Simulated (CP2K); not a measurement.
**PBE/aug-cc-pVDZ run of Si2H6 (disilane)**

Aim: the energy change on altering one bond length of Si2H6 (disilane) at PBE/aug-cc-pVDZ, from 2 runs. 

Program for the calculation: CP2K 2026.2.

1 further run of the same task is left out (set aside as unsound or not needed).

**1. The molecule**

The species is Si2H6 (8 atoms), meant as a singlet with charge 0. SMILES: `[SiH3][SiH3]`. Geometry: relaxed at PBE0-D4/def2-TZVP.

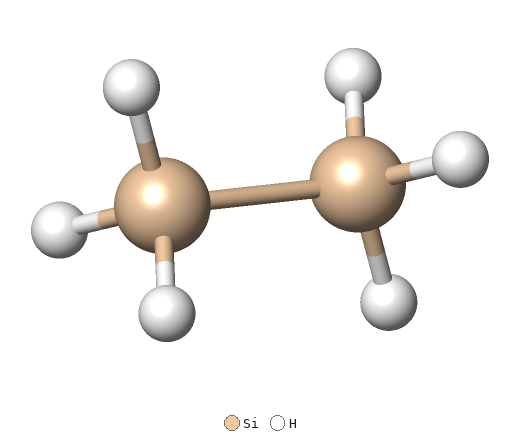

Viewed from a chosen angle; silicon light orange, hydrogen white.

**2. A single-point energy at PBE/aug-cc-pVDZ**

File mol.inp:

```
&GLOBAL
  PROJECT mol
  RUN_TYPE ENERGY
  PRINT_LEVEL MEDIUM
&END GLOBAL

&FORCE_EVAL
  METHOD QUICKSTEP
  &DFT
    BASIS_SET_FILE_NAME ./aug_cc_pvdz.basis
    POTENTIAL_FILE_NAME POTENTIAL
    ! Quickstep
    &QS
      METHOD GAPW
      EPS_DEFAULT 1.0E-10
    &END QS
    &MGRID
      CUTOFF 280
      REL_CUTOFF 50
      NGRIDS 4
    &END MGRID
    &POISSON
      PERIODIC NONE
      POISSON_SOLVER MULTIPOLE
    &END POISSON
    &SCF
      SCF_GUESS ATOMIC
      EPS_SCF 1.0E-07
      MAX_SCF 150
      ADDED_MOS 5
      &DIAGONALIZATION
        ALGORITHM STANDARD
      &END DIAGONALIZATION
      &MIXING
        METHOD DIRECT_P_MIXING
        ALPHA 0.4
      &END MIXING
    &END SCF
    ! functional
    &XC
      &XC_FUNCTIONAL
        &GGA_X_PBE
        &END GGA_X_PBE
        &GGA_C_PBE
        &END GGA_C_PBE
      &END XC_FUNCTIONAL
    &END XC
    &PRINT
      &MOMENTS
        PERIODIC F
        REFERENCE COM
        MAX_MOMENT 1
      &END MOMENTS
      &MO ON
        ENERGIES T
        OCCUPATION_NUMBERS T
        NDIGITS 6
        &EACH
          QS_SCF 0
        &END EACH
        ADD_LAST NUMERIC
      &END MO
      &LOWDIN ON
      &END LOWDIN
      &HIRSHFELD OFF
      &END HIRSHFELD
      &MO_MOLDEN ON
        NDIGITS 8
      &END MO_MOLDEN
    &END PRINT
  &END DFT
  ! atoms, cell and kinds
  &SUBSYS
    ! box in angstrom
    &CELL
      ABC 11 11.9 12.2
      PERIODIC NONE
    &END CELL
    &COORD
      Si    -0.340500     0.490200    -1.004900
      Si     0.363500    -0.504400     0.991000
      H      0.833900     0.948200    -1.794900
      H     -1.112900    -0.483900    -1.821900
      H     -1.208000     1.664100    -0.717900
      H      1.139000     0.468600     1.806300
      H      1.228100    -1.680500     0.704000
      H     -0.811000    -0.959200     1.782600
    &END COORD
    &TOPOLOGY
      &CENTER_COORDINATES
      &END CENTER_COORDINATES
    &END TOPOLOGY
    &KIND Si
      BASIS_SET aug-cc-pVDZ
      POTENTIAL ALL
      LEBEDEV_GRID 194
      RADIAL_GRID 100
    &END KIND
    &KIND H
      BASIS_SET aug-cc-pVDZ
      POTENTIAL ALL
      LEBEDEV_GRID 194
      RADIAL_GRID 100
    &END KIND
  &END SUBSYS
&END FORCE_EVAL
```

Launch:

```
$ OMP_NUM_THREADS=1 cp2k.psmp -i mol.inp > mol.out 2>&1
```

The log of the run:

```text
CP2K| version string:                                       CP2K version 2026.2
[...]
 GLOBAL| Method name                                                        CP2K
[...]
 GLOBAL| Run type                                                         ENERGY
[...]
 DFT| Spin restricted Kohn-Sham (RKS) calculation                            RKS
 DFT| Multiplicity                                                             1
[...]
 DFT| Charge                                                                   0
[...]
 FUNCTIONAL| GGA_X_PBE:
[...]
 FUNCTIONAL| GGA_C_PBE:
[...]
 QS| Method:                                                                GAPW
[...]
 QS| Density cutoff [a.u.]:                                                140.0
[...]
 QS| Relative density cutoff [a.u.]:                                        25.0
[...]
                             - Atoms:                                          8
[...]
                             - Spherical basis functions:                    108
[...]
 Number of electrons:                                                         34
[...]
     1 P_Mix/Diag. 0.40E+00    1.5     0.85581198      -582.2535932571 -5.82E+02
[...]
    14 DIIS/Diag.  0.14E-08    1.6     3.0962E-09      -582.2476125388  5.68E-13
  *** SCF run converged in    14 steps ***
[...]
  Overlap energy of the core charge distribution:               0.00000017976547
  Self energy of the core charge distribution:               -259.78365824267144
  Core Hamiltonian energy:                                   -320.88689381414861
  Hartree energy:                                              66.62894821526129
  Exchange-correlation energy:                                -10.12209538493992
[...]
                     Mulliken Population Analysis
 #  Atom  Element  Kind  Atomic population                           Net charge
       1     Si       1         15.122167                             -1.122167
       2     Si       1         15.122162                             -1.122162
       3     H        2          0.626081                              0.373919
       4     H        2          0.625976                              0.374024
       5     H        2          0.625796                              0.374204
       6     H        2          0.625936                              0.374064
       7     H        2          0.625855                              0.374145
       8     H        2          0.626027                              0.373973
 # Total charge                             34.000000                  0.000000
[...]
  Dipole moment [Debye]
    X= -0.9314021E-04 Y=  0.9671310E-04 Z=  0.1111421E-03  Total=      0.0001743
 ENERGY| Total FORCE_EVAL ( QS ) energy [hartree]           -582.247612538777844
[...]
```

It took 23 s on 1 thread of Arm Neoverse V1, shared host; peak memory 0.81 GiB.

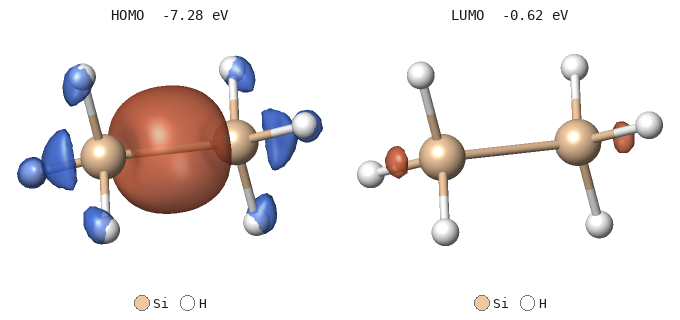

Frontier orbitals of this run, surfaces at ±0.2 Å^-3/2.

**3. The distorted shape**

File molecule.xyz:

```xyz
8

Si    -0.080242     0.138019    -1.091003
Si     0.623758    -0.856581     0.904897
H      1.094158     0.596019    -1.881003
H     -0.852642    -0.836081    -1.908003
H     -1.208000     1.664100    -0.717900
H      1.399258     0.116419     1.720197
H      1.488358    -2.032681     0.617897
H     -0.550742    -1.311381     1.696497
```

File calc.inp:

```
&FORCE_EVAL
  METHOD Quickstep
  &DFT
    BASIS_SET_FILE_NAME ./aug_cc_pvdz.basis
    POTENTIAL_FILE_NAME POTENTIAL
    CHARGE 0
    MULTIPLICITY 1
    ! Quickstep
    &QS
      METHOD GAPW
      EPS_DEFAULT 1.0E-10
    &END QS
    ! plane-wave cutoff in Ry
    &MGRID
      CUTOFF 280
      REL_CUTOFF 50
      NGRIDS 4
    &END MGRID
    &POISSON
      PERIODIC NONE
      POISSON_SOLVER MULTIPOLE
    &END POISSON
    &SCF
      SCF_GUESS ATOMIC
      EPS_SCF 1.0E-07
      MAX_SCF 150
      ADDED_MOS 5
      &DIAGONALIZATION
        ALGORITHM STANDARD
      &END DIAGONALIZATION
      &MIXING
        METHOD BROYDEN_MIXING
        ALPHA 0.3
        NBUFFER 4
      &END MIXING
    &END SCF
    &XC
      &XC_FUNCTIONAL
        &GGA_X_PBE
        &END GGA_X_PBE
        &GGA_C_PBE
        &END GGA_C_PBE
      &END XC_FUNCTIONAL
    &END XC
    ! extra output
    &PRINT
      &MOMENTS
        PERIODIC F
        REFERENCE COM
        MAX_MOMENT 1
      &END MOMENTS
      &MO ON
        ENERGIES T
        OCCUPATION_NUMBERS T
        NDIGITS 6
        &EACH
          QS_SCF 0
        &END EACH
        ADD_LAST NUMERIC
      &END MO
      &LOWDIN ON
      &END LOWDIN
      &HIRSHFELD OFF
      &END HIRSHFELD
    &END PRINT
  &END DFT
  &SUBSYS
    &CELL
      ABC [angstrom] 11.3 12.3 12.2
      PERIODIC NONE
    &END CELL
    &TOPOLOGY
      COORD_FILE_NAME molecule.xyz
      COORD_FILE_FORMAT XYZ
      &CENTER_COORDINATES
      &END CENTER_COORDINATES
    &END TOPOLOGY
    &KIND Si
      BASIS_SET aug-cc-pVDZ
      POTENTIAL ALL
      LEBEDEV_GRID 194
      RADIAL_GRID 100
    &END KIND
    &KIND H
      BASIS_SET aug-cc-pVDZ
      POTENTIAL ALL
      LEBEDEV_GRID 194
      RADIAL_GRID 100
    &END KIND
  &END SUBSYS
&END FORCE_EVAL

&GLOBAL
  PROJECT calc
  RUN_TYPE ENERGY
  PRINT_LEVEL MEDIUM
&END GLOBAL
```

Launch:

```
$ OMP_NUM_THREADS=1 cp2k.psmp -i calc.inp -o calc.out
```

The log of the run:

```text
CP2K| version string:                                       CP2K version 2026.2
[...]
 GLOBAL| Method name                                                        CP2K
[...]
 GLOBAL| Run type                                                         ENERGY
[...]
 DFT| Spin restricted Kohn-Sham (RKS) calculation                            RKS
 DFT| Multiplicity                                                             1
[...]
 DFT| Charge                                                                   0
[...]
 FUNCTIONAL| GGA_X_PBE:
[...]
 FUNCTIONAL| GGA_C_PBE:
[...]
 QS| Method:                                                                GAPW
[...]
 QS| Density cutoff [a.u.]:                                                140.0
[...]
 QS| Relative density cutoff [a.u.]:                                        25.0
[...]
                             - Atoms:                                          8
[...]
                             - Spherical basis functions:                    108
[...]
 Number of electrons:                                                         34
[...]
     1 NoMix/Diag. 0.30E+00    1.6     0.85568082      -582.1733927098 -5.82E+02
[...]
    37 Broy./Diag. 0.30E+00    1.7     0.00000007      -582.2166469121  4.08E-09
  *** SCF run converged in    37 steps ***
[...]
  Overlap energy of the core charge distribution:               0.00000014981023
  Self energy of the core charge distribution:               -259.78365824267144
  Core Hamiltonian energy:                                   -321.04589946658933
  Hartree energy:                                              66.78601716463965
  Exchange-correlation energy:                                -10.05086086673427
[...]
                     Mulliken Population Analysis
 #  Atom  Element  Kind  Atomic population                           Net charge
       1     Si       1         14.794831                             -0.794831
       2     Si       1         15.072098                             -1.072098
       3     H        2          0.616501                              0.383499
       4     H        2          0.616349                              0.383651
       5     H        2          1.010243                             -0.010243
       6     H        2          0.628913                              0.371087
       7     H        2          0.631926                              0.368074
       8     H        2          0.629139                              0.370861
 # Total charge                             34.000000                 -0.000000
[...]
  Dipole moment [Debye]
    X=  0.3838853E+00 Y= -0.5204890E+00 Z= -0.1039975E-01  Total=      0.6468267
 ENERGY| Total FORCE_EVAL ( QS ) energy [hartree]           -582.216646912060810
[...]
```

Run time: 63 s. Hardware: 1 thread of Arm Neoverse V1, shared host; peak memory 1.2 GiB.

**4. What came out**

At PBE/aug-cc-pVDZ:

| quantity | value |
| --- | --- |
| first shape: total energy | -582.24761 Eh |
| first shape: dipole moment | 0.00 D |
| first shape: HOMO energy | -7.28 eV |
| first shape: LUMO energy | -0.62 eV |
| first shape: HOMO–LUMO gap | 6.65 eV |
| distorted shape: total energy | -582.21665 Eh |
| distorted shape: dipole moment | 0.65 D |
| distorted shape: HOMO energy | -7.22 eV |
| distorted shape: LUMO energy | -1.70 eV |
| distorted shape: HOMO–LUMO gap | 5.52 eV |
| energy change with the Si1–H5 bond stretched from 1.488 to 1.934 Å | 0.843 eV |

**Reading.** With the Si1–H5 bond stretched from 1.488 to 1.934 Å the energy rises by 0.84 eV (19.4 kcal/mol). The first shape isn't relaxed at this level, so the change isn't measured from a minimum.
